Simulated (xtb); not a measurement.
## Run report: C2H7ClSi, property calculation

- system: C2H7ClSi, SMILES C[SiH](C)Cl
- method: GFN1-xTB (xtb 6.7.1)

The geometry comes from this level: RDKit embedding + UFF.

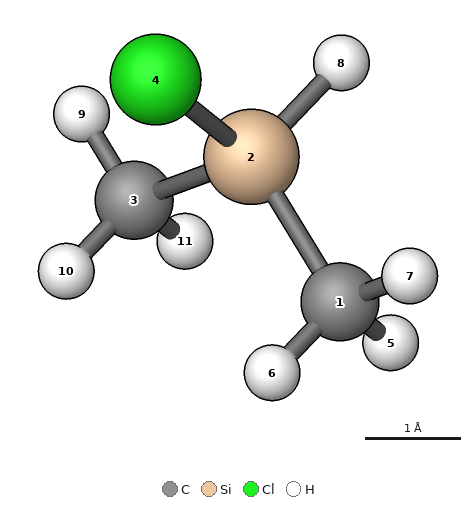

Fig. 1: The structure (ball-and-stick view, seen at a tilt; atoms are numbered from 1 in the order of the input). Bond lengths as drawn: Cl–Si 2.09 Å, C–H 1.11 Å, C–Si 1.87 Å and H–Si 1.47 Å.

Key numbers:

| quantity | value |
| --- | --- |
| outcome | converged |
| electrons treated | 26 |
| total energy | −14.179718 hartree |
| dispersion energy | −0.003872 hartree |
| basis functions | 42 |
| HOMO | −11.74 eV |
| LUMO | −4.57 eV |
| dipole moment | 2.24 D |
| hardware | 1 thread of Arm Neoverse V1, 24 GiB of memory available, shared host |
| peak memory | 0.079 GiB |

Input:
```python
import subprocess
from rdkit import Chem
from rdkit.Chem import AllChem

mol = Chem.AddHs(Chem.MolFromSmiles("C[SiH](C)Cl"))
AllChem.EmbedMolecule(mol, randomSeed=667)
AllChem.UFFOptimizeMolecule(mol)
Chem.MolToXYZFile(mol, "embedded.xyz")
run = subprocess.run(["xtb", "embedded.xyz", "--gfn", "1", "--vfukui", "--norestart", "--parallel", "1"], capture_output=True, text=True)
print(run.stdout)
```

File embedded.xyz:
```
11

C      1.499197   -0.455229   -0.227883
Si     0.030244    0.688122   -0.365148
C     -1.539155   -0.276148   -0.063350
Cl     0.197268    2.212416    1.060119
H      1.410199   -1.263028   -0.982936
H      1.527865   -0.899826    0.788088
H      2.431600    0.118235   -0.407504
H     -0.008007    1.276517   -1.711931
H     -2.411848    0.403707   -0.145229
H     -1.510202   -0.720758    0.952606
H     -1.627160   -1.084008   -0.818456
```

Launched with:
```bash
python job.py
```

Log:
```
* xtb version 6.7.1
   ID    Z sym.   atoms
    1    6 C      1, 3
    2   14 Si     2
    3   17 Cl     4
    4    1 H      5-11

           -------------------------------------------------
          |                Calculation Setup                |
           -------------------------------------------------

          program call               : xtb embedded.xyz --gfn 1 --vfukui --norestart --parallel 1
          coordinate file            : embedded.xyz
          omp threads                :                     1

           -------------------------------------------------
          |                 G F N 1 - x T B                 |
           -------------------------------------------------

      * Hamiltonian:
        H0-scaling (s, p, d)           1.850000    2.250000    2.000000
        zeta-weighting                 0.000000
      * Dispersion:
        s8                             2.400000
        a1                             0.630000
        a2                             5.000000
        s9                             0.000000
      * Repulsion:
        kExp                           1.500000
        rExp                           1.000000
      * Coulomb:
        alpha                          2.000000
        third order                    atomic
        anisotropic                    false
      * Halogen bond correction:
        rad-scale                      1.300000
        damping                        0.440000

          ...................................................
          :                      SETUP                      :
          :.................................................:
          :  # basis functions                  42          :
          :  # atomic orbitals                  40          :
          :  # shells                           24          :
          :  # electrons                        26          :
          :  # halogen bonds                     0          :
          :  max. iterations                   250          :
          :  Hamiltonian                  GFN1-xTB          :
          :  restarted?                      false          :
          :  GBSA solvation                  false          :
          :  PC potential                    false          :
          :  electronic temp.          300.0000000     K    :
          :  accuracy                    1.0000000          :
          :  -> integral cutoff          0.2500000E+02      :
          :  -> integral neglect         0.1000000E-07      :
          :  -> SCF convergence          0.1000000E-05 Eh   :
          :  -> wf. convergence          0.2000000E-04 e    :
          :  Broyden damping             0.4000000          :
          :  net charge                          0          :
          :  unpaired electrons                  0          :
          ...................................................

 iter      E             dE          RMSdq      gap      omega  full diag
   1    -14.3012414 -0.143012E+02  0.742E+00    7.18       0.0  T
   2    -14.3058204 -0.457901E-02  0.447E+00    7.21       1.0  T
   3    -14.3062546 -0.434217E-03  0.287E-01    7.16       1.0  T
   4    -14.3064907 -0.236084E-03  0.800E-02    7.18       1.0  T
   5    -14.3065775 -0.867534E-04  0.218E-02    7.17       1.4  T
   6    -14.3065791 -0.167438E-05  0.105E-02    7.17       2.9  T
   7    -14.3065803 -0.113994E-05  0.262E-03    7.17      11.5  T
   8    -14.3065803 -0.490354E-07  0.309E-04    7.17      97.6  T
   9    -14.3065803 -0.771063E-09  0.309E-05    7.17     975.8  T
  10    -14.3065803 -0.646594E-11  0.101E-05    7.17    2977.8  T

   *** convergence criteria satisfied after 10 iterations ***

         #    Occupation            Energy/Eh            Energy/eV
      -------------------------------------------------------------
         1        2.0000           -0.9033002             -24.5800
       ...           ...                  ...                  ...
         7        2.0000           -0.5110900             -13.9075
         8        2.0000           -0.5082807             -13.8310
         9        2.0000           -0.4785529             -13.0221
        10        2.0000           -0.4762511             -12.9595
        11        2.0000           -0.4749814             -12.9249
        12        2.0000           -0.4424458             -12.0396
        13        2.0000           -0.4314023             -11.7391 (HOMO)
        14                         -0.1678463              -4.5673 (LUMO)
        15                         -0.1566880              -4.2637
        16                         -0.1436717              -3.9095
        17                         -0.1098723              -2.9898
        18                         -0.0970569              -2.6411
       ...                                ...                  ...
        40                          1.3375824              36.3975
      -------------------------------------------------------------
                  HL-Gap            0.2635560 Eh            7.1717 eV
             Fermi-level           -0.2996243 Eh           -8.1532 eV

 SCC (total)                   0 d,  0 h,  0 min,  0.009 sec
 SCC setup                      ...        0 min,  0.000 sec (  1.748%)
 Dispersion                     ...        0 min,  0.000 sec (  0.385%)
 classical contributions        ...        0 min,  0.000 sec (  0.104%)
 integral evaluation            ...        0 min,  0.002 sec ( 22.037%)
 iterations                     ...        0 min,  0.003 sec ( 34.046%)
 molecular gradient             ...        0 min,  0.004 sec ( 39.334%)
 printout                       ...        0 min,  0.000 sec (  2.160%)

         :::::::::::::::::::::::::::::::::::::::::::::::::::::
         ::                     SUMMARY                     ::
         :::::::::::::::::::::::::::::::::::::::::::::::::::::
         :: total energy             -14.179717644094 Eh    ::
         :: gradient norm              0.054203811649 Eh/a0 ::
         :: HOMO-LUMO gap              7.171724004736 eV    ::
         ::.................................................::
         :: SCC energy               -14.306580323285 Eh    ::
         :: -> electrostatic           0.002600419854 Eh    ::
         :: repulsion energy           0.130734325328 Eh    ::
         :: dispersion energy         -0.003871646138 Eh    ::
         :: halogen bond corr.         0.000000000000 Eh    ::
         :: add. restraining           0.000000000000 Eh    ::
         :: total charge              -0.000000000000 e     ::
         :::::::::::::::::::::::::::::::::::::::::::::::::::::

Fukui index Calculation

Run single point for reduced species

 iter      E             dE          RMSdq      gap      omega  full diag
   1    -14.3645050 -0.143645E+02  0.154E+00    0.30       0.0  T
   2    -14.3758834 -0.113784E-01  0.919E-01    0.13       1.0  T
   3    -14.3776888 -0.180540E-02  0.686E-01    0.20       1.0  T
   4    -14.3780107 -0.321850E-03  0.271E-01    0.25       1.0  T
   5    -14.3781135 -0.102807E-03  0.937E-02    0.24       1.0  T
   6    -14.3781143 -0.854492E-06  0.403E-02    0.24       1.0  T
   7    -14.3781165 -0.218635E-05  0.691E-03    0.24       4.4  T
   8    -14.3781165 -0.304075E-07  0.286E-03    0.24      10.5  T
   9    -14.3781165 -0.360336E-08  0.604E-04    0.24      50.0  T
  10    -14.3781165 -0.145800E-08  0.211E-04    0.24     142.6  T
  11    -14.3781165 -0.992184E-10  0.769E-05    0.24     392.3  T
  12    -14.3781165 -0.154241E-10  0.731E-06    0.24    4126.3  T
     SCC iter.                  ...        0 min,  0.003 sec
     gradient                   ...        0 min,  0.004 sec

Run single point for oxidized species

 iter      E             dE          RMSdq      gap      omega  full diag
   1    -13.7524925 -0.137525E+02  0.146E+00    7.17       0.0  T
   2    -13.7683474 -0.158549E-01  0.130E+00    7.41       1.0  T
   3    -13.7735394 -0.519201E-02  0.677E-01    7.40       1.0  T
   4    -13.7718594  0.167992E-02  0.557E-01    7.50       1.0  T
   5    -13.7724659 -0.606419E-03  0.345E-01    7.35       1.0  T
   6    -13.7735046 -0.103873E-02  0.208E-01    7.40       1.0  T
   7    -13.7739134 -0.408820E-03  0.782E-02    7.41       1.0  T
   8    -13.7739439 -0.304666E-04  0.502E-02    7.43       1.0  T
   9    -13.7739814 -0.375429E-04  0.192E-02    7.43       1.6  T
  10    -13.7739865 -0.506867E-05  0.611E-03    7.43       4.9  T
  11    -13.7739867 -0.159154E-06  0.372E-03    7.43       8.1  T
  12    -13.7739868 -0.162215E-06  0.634E-04    7.43      47.5  T
  13    -13.7739868 -0.581793E-08  0.943E-05    7.43     319.9  T
  14    -13.7739868 -0.855174E-10  0.174E-05    7.43    1734.8  T
     SCC iter.                  ...        0 min,  0.003 sec
     gradient                   ...        0 min,  0.004 sec

Fukui functions:
     #        f(+)     f(-)     f(0)
     1C      -0.053    0.100    0.024
     2Si      0.473    0.141    0.307
     3C      -0.053    0.100    0.024
     4Cl      0.239    0.249    0.244
     5H       0.084    0.058    0.071
     6H       0.050    0.050    0.050
     7H       0.053    0.062    0.057
     8H       0.022    0.071    0.046
     9H       0.053    0.062    0.057
    10H       0.050    0.050    0.050
    11H       0.084    0.058    0.071

           -------------------------------------------------
          |                Property Printout                |
           -------------------------------------------------

    * Orbital Energies and Occupations

         #    Occupation            Energy/Eh            Energy/eV
      -------------------------------------------------------------
         1        2.0000           -0.9033002             -24.5800
         2        2.0000           -0.6370124             -17.3340
         3        2.0000           -0.6120610             -16.6550
         4        2.0000           -0.5720249             -15.5656
         5        2.0000           -0.5209729             -14.1764
         6        2.0000           -0.5188350             -14.1182
         7        2.0000           -0.5110900             -13.9075
         8        2.0000           -0.5082807             -13.8310
         9        2.0000           -0.4785529             -13.0221
        10        2.0000           -0.4762511             -12.9595
        11        2.0000           -0.4749814             -12.9249
        12        2.0000           -0.4424458             -12.0396
        13        2.0000           -0.4314023             -11.7391 (HOMO)
        14                         -0.1678463              -4.5673 (LUMO)
        15                         -0.1566880              -4.2637
        16                         -0.1436717              -3.9095
        17                         -0.1098723              -2.9898
        18                         -0.0970569              -2.6411
        19                         -0.0738171              -2.0087
        20                         -0.0698474              -1.9006
        21                         -0.0691159              -1.8807
        22                         -0.0498724              -1.3571
        23                         -0.0446989              -1.2163
        24                         -0.0328516              -0.8939
       ...                                ...                  ...
        40                          1.3375824              36.3975
      -------------------------------------------------------------
                  HL-Gap            0.2635560 Eh            7.1717 eV
             Fermi-level           -0.2996243 Eh           -8.1532 eV

  Mulliken/CM5 charges         n(s)   n(p)   n(d)
     1     -0.18557 -0.28708   1.004  3.181  0.000
     2      0.28712  0.05102   1.214  1.683  0.816
     3     -0.18557 -0.28708   1.004  3.181  0.000
     4     -0.14296 -0.10631   1.897  5.254 -0.008
     5      0.04678  0.09958   0.953  0.000  0.000
     6      0.05004  0.10308   0.950  0.000  0.000
     7      0.04965  0.10251   0.950  0.000  0.000
     8     -0.06596  0.01910   1.066  0.000  0.000
     9      0.04965  0.10251   0.950  0.000  0.000
    10      0.05004  0.10308   0.950  0.000  0.000
    11      0.04678  0.09958   0.953  0.000  0.000

Wiberg/Mayer (AO) data.
largest (>0.10) Wiberg bond orders for each atom

 ---------------------------------------------------------------------------
     #   Z sym  total        # sym  WBO       # sym  WBO       # sym  WBO
 ---------------------------------------------------------------------------
     1   6      3.949 --     2      1.054     5      0.942     7      0.940
                             6      0.936
     2  14      4.660 --     4      1.323     3      1.054     1      1.054
                             8      0.925
     3   6      3.949 --     2      1.054    11      0.942     9      0.940
                            10      0.936
     4  17      1.405 --     2      1.323
     5   1      0.999 --     1      0.942
     6   1      0.999 --     1      0.936
     7   1      0.999 --     1      0.940
     8   1      0.992 --     2      0.925
     9   1      0.999 --     3      0.940
    10   1      0.999 --     3      0.936
    11   1      0.999 --     3      0.942
 ---------------------------------------------------------------------------

Topologies differ in total number of bonds
Writing topology from bond orders to xtbtopo.mol

 dipole moment from electron density (au)
     X       Y       Z
  -0.0661  -0.8091  -0.3396  total (Debye):    2.237

           -------------------------------------------------
          | TOTAL ENERGY              -14.179717644094 Eh   |
          | GRADIENT NORM               0.054203811649 Eh/α |
          | HOMO-LUMO GAP               7.171724004736 eV   |
           -------------------------------------------------

------------------------------------------------------------------------
------------------------------------------------------------------------
 total:
 *  cpu-time:     0 d,  0 h,  0 min,  0.034 sec
 * ratio c/w:     1.000 speedup
 SCF:
 *  cpu-time:     0 d,  0 h,  0 min,  0.009 sec
 * ratio c/w:     1.000 speedup
```

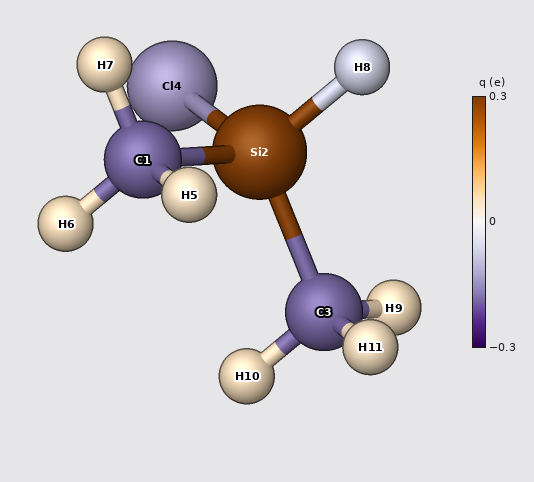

Fig. 2: Mulliken charges, as the colour of each atom (ball-and-stick view, seen at an oblique angle; atoms are numbered from 1 in the order of the input). By element: C −0.19, Si +0.29, Cl −0.14 and H −0.07 to +0.05 e.
